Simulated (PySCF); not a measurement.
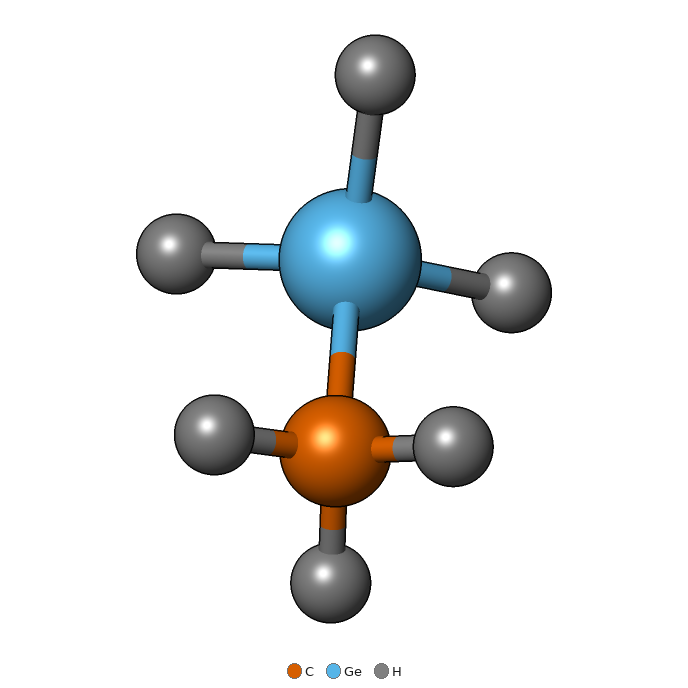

(Drawn from a calculation with PySCF.)

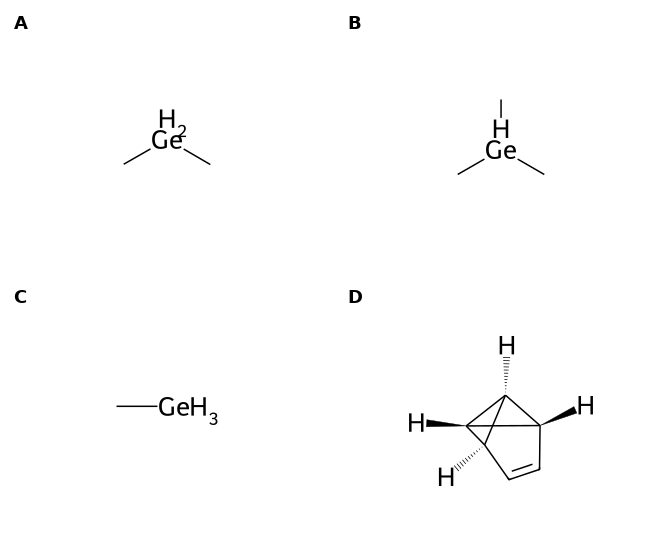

Which structural formula matches the 3D model?

Answer. C, `[CH3][GeH3]`.

Time and hardware: 4 timed runs behind this (inputs of 8 to 14 atoms) took 42 to 77 s of wall time each, on one thread of Arm Neoverse N1. The hosts were shared with other jobs.
